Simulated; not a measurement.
# The 1T-PbCl2 bilayer (AA) between two gates, part 3 of 3

Aim: screening and gap of the neutral 1T-PbCl2 bilayer (AA) between oppositely charged gates.

Plane-wave DFT, LDA, built-in PAW (the session's first sound run).

So far, gap on the k-mesh (eV): step 2 (relaxing the slab) 2.58; step 4 (band structure, k-mesh 24×24×1, displacement field 0.905 V/nm) 2.54; step 5 (band structure, k-mesh 24×24×1, displacement field 1.81 V/nm) 2.45; step 6 (band structure, k-mesh 24×24×1, displacement field 2.71 V/nm) 2.34; step 7 (band structure, k-mesh 24×24×1, displacement field 3.62 V/nm) 2.21.

### 8. Gated layer, displacement field -1.81 V/nm

input.yaml reads:

```yaml
crystal:
  lattice:
    - [4.2360550438, 0.0, 0.0]
    - [-2.1180275219, 3.6685312798, 0.0]
    - [0.0, 0.0, 47.388385309]
  atoms:
    - { symbol: Cl, position: [0.6666666667, 0.3333333333, 0.4104381247] }
    - { symbol: Pb, position: [0.0, 0.0, 0.4417442331] }
    - { symbol: Cl, position: [0.3333333333, 0.6666666667, 0.4731171752] }
    - { symbol: Cl, position: [0.6666666667, 0.3333333333, 0.5268828248] }
    - { symbol: Pb, position: [0.0, 0.0, 0.5582557669] }
    - { symbol: Cl, position: [0.3333333333, 0.6666666667, 0.5895618753] }
  periodic: [true, true, false]
  symmetry: { detect: true }
kpoints:
  mp_grid: { grid: [24, 24, 1] }
  band_path:
    path: [[0, 0, 0], [0.5, 0, 0], [0.33333333, 0.33333333, 0], [0, 0, 0]]
    npoints: 16
hamiltonian:
  xc: lda
scf:
  occupations: { method: fermi_dirac, width: 0.05 }
  convergence: { dr2_threshold: 1.0e-10 }
output:
  forces: true
  eigenvalues: true
  dos: { projected: true, e_range: [-3, 3], de: 0.01 }
  write_potential: true
  write_density: true
  volumetric_format: npy
  elf: true
external_charges:
  - { charge: 0, barrier: 10, axis: 3, height: 31.438, sigma: 0.25 }
  - { charge: 0.01554, axis: 3, height: 32.938, sigma: 0.5 }
  - { charge: 0, barrier: 10, axis: 3, height: 15.95, sigma: 0.25 }
  - { charge: -0.01554, axis: 3, height: 14.45, sigma: 0.5 }
```

The run is started by

```bash
> dft run input.yaml --threads 4 --pin off --max-ram 6144MiB --backend cpu --events-out ev --progress --plain --runs-dir out
```

Numbers of over 12 decimals in the logs are rounded to 6 here.

The program printed:

```text
[...]
Crystal: 6 atoms, lattice volume = 736.420 Å³
Basis set: ecut = 420 eV, 14337 PW (Γ)
Bands: 34, of which v1, the nominal top of the filled ones, is band 28 counted from 1 (27 counted from 0)
Symmetry: 6 space group operations
k-points: 61 of 576 (time reversal used)
[...]
--- Band table (eV; the first three rows and the last of 61) ---
  k-point 0: bands = [... 24 lower, -8.6148, -8.5404, -8.1608, -7.5753, -4.6804, -4.3478, -2.7357, -2.7357, ... 2 higher]
  k-point 1: bands = [... 24 lower, -8.6031, -8.5037, -8.1167, -7.5733, -4.6324, -4.3030, -2.7611, -2.7179, ... 2 higher]
  k-point 2: bands = [... 24 lower, -8.5780, -8.4390, -8.0040, -7.5680, -4.4991, -4.1761, -2.8342, -2.6662, ... 2 higher]
  k-point 60: bands = [... 24 lower, -8.4019, -8.3647, -7.5483, -7.1292, -2.4822, -2.4596, -2.1889, -2.0902, ... 2 higher]
[key lines of the parts left out:]
SCF converged after 12 iterations
Free energy (F): -27387.106222 eV
Fermi energy:    -5.854563 eV
```

It took 67 s on 4 threads of Arm Neoverse V2, shared host; peak memory 1.7 GiB; 4.4 min of CPU time.

The gap, the smaller of path and mesh, is 2.449 eV.

### 9. The series together

This step: plane-wave DFT, LDA, built-in PAW; response to a displacement field between two gates.

The potential behind each gate is read from every run and counted from the uncharged case.

This step gave:

```yaml
electrostatic_distance_between_the_gates: 10.46 Å
geometric_distance_between_the_gates: 18.49 Å
```

Electron's potential behind the upper gate less behind the lower, less the value without field. The step of the electron's potential energy between the gates by displacement field D/eps0:

```
displacement field D/eps0 (V/nm)  step of the electron's potential energy between the gates (eV)
                           -1.81                                                           -1.89
                            0.00                                                               0
                            0.90                                                           0.947
                            1.81                                                            1.89
                            2.71                                                            2.84
                            3.62                                                            3.78
```

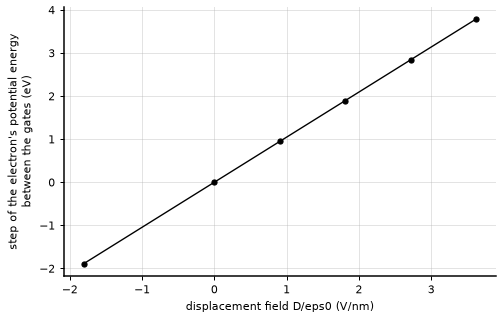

Step of the electron's potential energy between the gates, plotted against displacement field D/eps0.

The smaller of the gaps on the path and on the k-mesh, counted as 0 under 0.03 eV. The gap by displacement field D/eps0:

```
displacement field D/eps0 (V/nm)  gap (eV)
                           -1.81      2.45
                            0.00      2.58
                            0.90      2.54
                            1.81      2.45
                            2.71      2.34
                            3.62      2.21
```

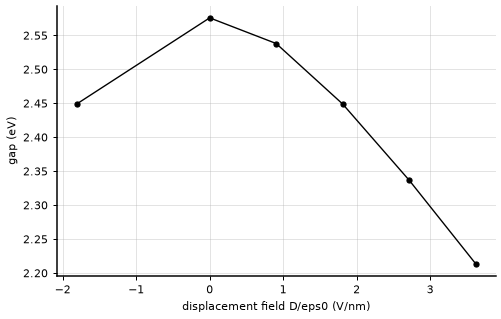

Gap against displacement field D/eps0.

By hand: 3.62 V/nm over the 18.49 Å between the sheets would give 6.69 V in vacuum; the run has 3.78 V, as over 10.46 Å.

### 10. Varying the input: hamiltonian.xc = "revpbe"

This step: plane-wave DFT, LDA, built-in PAW, but for the change named below.

A run with a changed input: it repeats the earlier run at 0.905 V/nm with hamiltonian.xc from lda to revpbe.

input.yaml, the sections that differ from step 8:

```yaml
hamiltonian:
  xc: revpbe
output:
  forces: true
  eigenvalues: true
  write_potential: true
  write_density: true
  volumetric_format: npy
external_charges:
  - { charge: 0, barrier: 10, axis: 3, height: 31.438, sigma: 0.25 }
  - { charge: -0.00777, axis: 3, height: 32.938, sigma: 0.5 }
  - { charge: 0, barrier: 10, axis: 3, height: 15.95, sigma: 0.25 }
  - { charge: 0.00777, axis: 3, height: 14.45, sigma: 0.5 }
# crystal, kpoints, scf: as in step 8
```

The program printed:

```text
[...]
Crystal: 6 atoms, lattice volume = 736.420 Å³
Basis set: ecut = 420 eV, 14337 PW (Γ), exchange–correlation on 60×60×640 points (8 copies of the dense FFT grid, shifted against one another)
Bands: 34, of which v1, the nominal top of the filled ones, is band 28 counted from 1 (27 counted from 0)
Symmetry: 6 space group operations
k-points: 61 of 576 (time reversal used)
[...]
SCF iter   1: F=—  HF=-28171.239959 eV  |F-HF|=—  |Δ(HF+E_count)|=         —  Δρ=1.59e-2  dr2=4.09e0  ethr=3.10e-3  ⟨swp⟩=17.6  Hψ=16948  notcnv=0
[...]
SCF iter  13: F=-28170.065388 eV  HF=-28170.065388 eV  |F-HF|=2.18e-11  |Δ(HF+E_count)|=  3.31e-10  Δρ=3.56e-8  dr2=1.23e-11  ethr=1.00e-12  ⟨swp⟩=23.2  Hψ=19612  notcnv=0
SCF 1 converged in 13 iterations: F = -28170.065388 eV  dr2 = 1.23e-11
[...]
SCF converged after 13 iterations
Free energy (F): -28170.065388 eV
[...]
Internal energy: -28170.065388 eV  (E = F + TS)
E sigma→0 (E₀):  -28170.065388 eV
Fermi energy:    -5.354601 eV
[...]
--- Forces (eV/Å), atoms and charges each counted from 1 ---
  atom   1  Cl    -0.00000000     0.00000000    -0.60911463
  atom   2  Pb     0.00000000    -0.00000000     0.01440954
  atom   3  Cl     0.00000000    -0.00000000     0.22445310
  atom   4  Cl    -0.00000000     0.00000000    -0.27447522
  atom   5  Pb     0.00000000     0.00000000     0.08665588
  atom   6  Cl     0.00000000    -0.00000000     0.55843066
  external charge   1     0.00000000     0.00000000     0.00276754
  external charge   2     0.00000000     0.00000000    -0.00035155
  external charge   3     0.00000000     0.00000000    -0.00312610
  external charge   4     0.00000000     0.00000000     0.00035143
  max |Σ_I F_I| component, the external charges' with the atoms': 6.56e-7 eV/Å
--- Band table (eV; the first three rows and the last of 61) ---
  k-point 0: bands = [... 24 lower, -8.4083, -8.2281, -7.8575, -7.2824, -3.9414, -3.7214, -2.1365, -2.1365, ... 2 higher]
  k-point 1: bands = [... 24 lower, -8.3965, -8.2099, -7.8058, -7.2822, -3.8965, -3.6804, -2.1545, -2.1199, ... 2 higher]
  k-point 2: bands = [... 24 lower, -8.3709, -8.1699, -7.6793, -7.2826, -3.7716, -3.5634, -2.2116, -2.0718, ... 2 higher]
  k-point 60: bands = [... 24 lower, -8.1553, -8.1382, -7.1903, -6.8632, -1.8854, -1.8755, -1.5906, -1.5869, ... 2 higher]
```

Wall time 68 s (4 threads); peak memory 1.7 GiB; 4.5 min of CPU time.

Numbers from this step:

| Quantity | Value |
| --- | --- |
| gap on the k-mesh | 2.922 eV |
| gap along the path | 2.922 eV |
| smallest direct gap along the path | 3.341 eV |
| gap, the smaller of path and mesh | 2.922 eV |
| potential beyond the upper barrier and gate, less the barrier, from the Fermi level | 5.834 eV |

The electronic bands at the labelled points (eV, zero at the Fermi level of the run, which the smearing sets inside the gap):

```
point  band 25  band 26  band 27  band 28  band 29  band 30  band 31  band 32
    Γ    -3.05    -2.87    -2.50    -1.93     1.41     1.63     3.22     3.22
    M    -2.95    -2.93    -2.02    -1.88     2.37     2.52     3.96     4.08
    K    -2.80    -2.78    -1.84    -1.51     3.47     3.48     3.76     3.77
    Γ    -3.05    -2.87    -2.50    -1.93     1.41     1.63     3.22     3.22
```

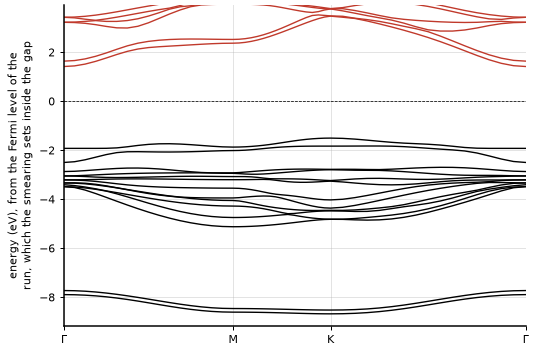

Electronic bands along the path; lines of filled and empty bands in two colours.

Force by atom:

```
atom  x (eV/Å)  y (eV/Å)  z (eV/Å)   size
 Cl1     0.000     0.000    -0.609  0.609
 Pb2     0.000     0.000     0.014  0.014
 Cl3     0.000     0.000     0.224  0.224
 Cl4     0.000     0.000    -0.274  0.274
 Pb5     0.000     0.000     0.087  0.087
 Cl6     0.000     0.000     0.558  0.558
```

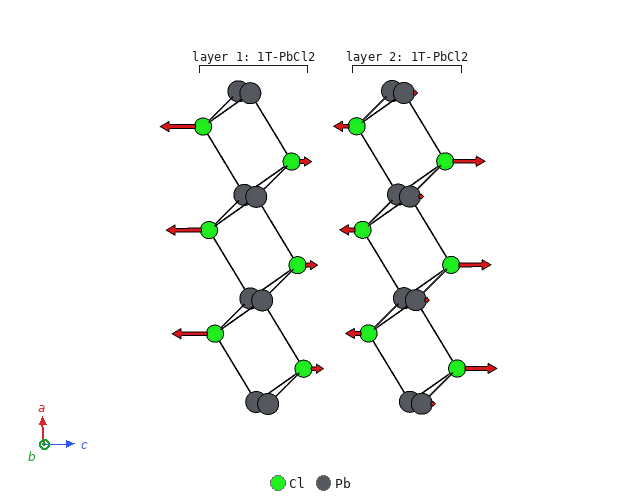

Force as arrows, the longest 0.609 eV/Å. 3×1×1 cells are drawn. Some periodic images of atoms are drawn too.

```
                                                                                quantity  this run  earlier run  difference
                                                                 gap along the path (eV)     2.922        2.538        0.38
                                                 smallest direct gap along the path (eV)     3.341        2.961        0.38
                                                                  gap on the k-mesh (eV)     2.922        2.538        0.38
potential beyond the upper barrier and gate, less the barrier, from the Fermi level (eV)     5.834        6.323       -0.49
```

What moves beyond 0.01 in its unit (for the dipole 0.5 % and 5e-5 e·Å): potential beyond the upper barrier and gate, less the barrier, from the Fermi level (-0.488 eV), gap on the k-mesh (+0.384 eV), gap along the path (+0.384 eV) and smallest direct gap along the path (+0.38 eV).

### 11. A changed input

Another changed input: it repeats the earlier run at 0.905 V/nm with hamiltonian.xc from lda to pbe and crystal.symmetry from detect: true to detect: false.

Changes to input.yaml since step 10:

```diff
@@ -13,3 +13,3 @@
   periodic: [true, true, false]
-  symmetry: { detect: true }
+  symmetry: { detect: false }
 kpoints:
@@ -20,3 +20,3 @@
 hamiltonian:
-  xc: revpbe
+  xc: pbe
 scf:
```

The program printed:

```text
[...]
Crystal: 6 atoms, lattice volume = 736.420 Å³
Basis set: ecut = 420 eV, 14337 PW (Γ), exchange–correlation on 60×60×640 points (8 copies of the dense FFT grid, shifted against one another)
Bands: 34, of which v1, the nominal top of the filled ones, is band 28 counted from 1 (27 counted from 0)
Symmetry: 1 space group operations
k-points: 290 of 576 (time reversal used)
[...]
SCF iter   1: F=—  HF=-28138.643004 eV  |F-HF|=—  |Δ(HF+E_count)|=         —  Δρ=1.55e-2  dr2=3.92e0  ethr=3.10e-3  ⟨swp⟩=17.7  Hψ=81248  notcnv=0
[...]
SCF iter  13: F=-28137.458286 eV  HF=-28137.458286 eV  |F-HF|=4.37e-11  |Δ(HF+E_count)|=  2.22e-10  Δρ=3.13e-8  dr2=6.35e-12  ethr=1.00e-12  ⟨swp⟩=23.3  Hψ=90601  notcnv=0
SCF 1 converged in 13 iterations: F = -28137.458286 eV  dr2 = 6.35e-12
[...]
SCF converged after 13 iterations
Free energy (F): -28137.458286 eV
[...]
Internal energy: -28137.458286 eV  (E = F + TS)
E sigma→0 (E₀):  -28137.458286 eV
Fermi energy:    -5.503853 eV
[...]
--- Forces (eV/Å), atoms and charges each counted from 1 ---
  atom   1  Cl    -0.00000000     0.00000000    -0.46663305
  atom   2  Pb     0.00000000     0.00000001     0.02475330
  atom   3  Cl     0.00000000    -0.00000000     0.19523134
  atom   4  Cl    -0.00000000     0.00000000    -0.24418369
  atom   5  Pb     0.00000000     0.00000000     0.07417944
  atom   6  Cl    -0.00000000    -0.00000000     0.41699911
  external charge   1     0.00000000     0.00000000     0.00265996
  external charge   2     0.00000000     0.00000000    -0.00035155
  external charge   3     0.00000000     0.00000000    -0.00300610
  external charge   4     0.00000000     0.00000000     0.00035143
  max |Σ_I F_I| component, the external charges' with the atoms': 1.78e-7 eV/Å
--- Band table (eV; the first three rows and the last of 290) ---
  k-point 0: bands = [... 24 lower, -8.4875, -8.3112, -7.9566, -7.3693, -4.1579, -3.9324, -2.2824, -2.2824, ... 2 higher]
  k-point 1: bands = [... 24 lower, -8.4754, -8.2919, -7.9034, -7.3691, -4.1117, -3.8903, -2.3023, -2.2655, ... 2 higher]
  k-point 2: bands = [... 24 lower, -8.4494, -8.2501, -7.7732, -7.3695, -3.9832, -3.7702, -2.3659, -2.2165, ... 2 higher]
  k-point 289: bands = [... 24 lower, -8.3883, -8.3600, -7.4640, -7.3262, -3.1786, -3.0289, -1.5254, -1.4266, ... 2 higher]
```

The job ended after 4.6 min (4 threads; peak memory 4.6 GiB; 18 min of CPU time).

This step gave:

| Property | Result |
| --- | --- |
| gap on the k-mesh | 2.787 eV |
| gap along the path | 2.787 eV |
| smallest direct gap along the path | 3.211 eV |
| gap, the smaller of path and mesh | 2.787 eV |
| potential beyond the upper barrier and gate, less the barrier, from the Fermi level | 5.982 eV |

The electronic bands at the labelled points (eV, zero at the Fermi level of the run, which the smearing sets inside the gap):

```
point  band 25  band 26  band 27  band 28  band 29  band 30  band 31  band 32
    Γ    -2.98    -2.81    -2.45    -1.87     1.35     1.57     3.22     3.22
    M    -2.88    -2.86    -1.96    -1.82     2.33     2.48     3.98     4.08
    K    -2.73    -2.71    -1.77    -1.44     3.46     3.47     3.75     3.76
    Γ    -2.98    -2.81    -2.45    -1.87     1.35     1.57     3.22     3.22
```

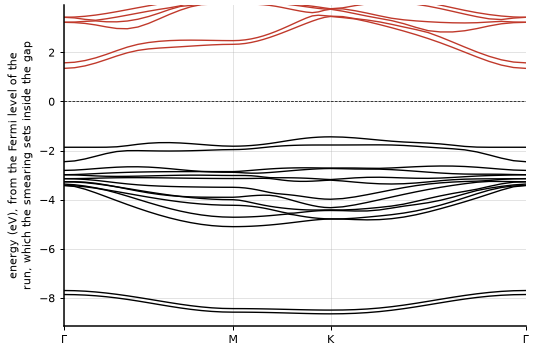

Electronic bands along the path; lines of filled and empty bands in two colours.

Force by atom:

```
atom  x (eV/Å)  y (eV/Å)  z (eV/Å)   size
 Cl1     0.000     0.000    -0.467  0.467
 Pb2     0.000     0.000     0.025  0.025
 Cl3     0.000     0.000     0.195  0.195
 Cl4     0.000     0.000    -0.244  0.244
 Pb5     0.000     0.000     0.074  0.074
 Cl6     0.000     0.000     0.417  0.417
```

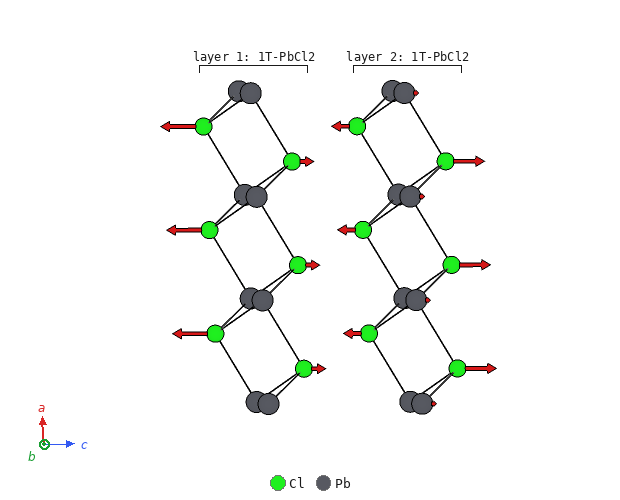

Force as arrows, the longest 0.467 eV/Å. 3×1×1 cells are drawn. Some periodic images of atoms are drawn too.

```
                                                                                quantity  this run  earlier run  difference
                                                                 gap along the path (eV)     2.787        2.538        0.25
                                                 smallest direct gap along the path (eV)     3.211        2.961        0.25
                                                                  gap on the k-mesh (eV)     2.787        2.538        0.25
potential beyond the upper barrier and gate, less the barrier, from the Fermi level (eV)     5.982        6.323       -0.34
```

What moves beyond 0.01 in its unit (for the dipole 0.5 % and 5e-5 e·Å): potential beyond the upper barrier and gate, less the barrier, from the Fermi level (-0.341 eV), smallest direct gap along the path (+0.251 eV), gap on the k-mesh (+0.249 eV) and gap along the path (+0.249 eV).

### 12. Results

```
gap with uncharged gates                 : 2.58 eV
electrostatic distance between the gates : 10.5 Å
geometric distance between the gates     : 18.5 Å
gap at 3.62 V/nm                         : 2.21 eV
```

The gap goes from 2.58 to 2.21 eV at 3.6 V/nm. The layers screen the field: the voltage is that of a vacuum gap 8.0 Å narrower than the real distance. The gates are charged sheets behind model barriers, not atoms. Gaps are the smaller of those on the path and on the mesh; band edges between these points would make them smaller still. Spin-orbit coupling is left out, which matters for the bands of elements this heavy.

[Logs are printed without paths, hosts, clocks, repeated set-up lines and the standing remarks that a program may print on its own settings, such as how far it seeks lower states.]

[Hosts, paths, dates, database ids (printed as entryN), source tags and the programs' standing remarks are cut or masked in the printed files.]

[Maps of the electrostatic potential energy from the program leave out the sawtooth potential of an applied field or a dipole correction, so their vacuum need not be flat; planar profiles and work functions include it.]
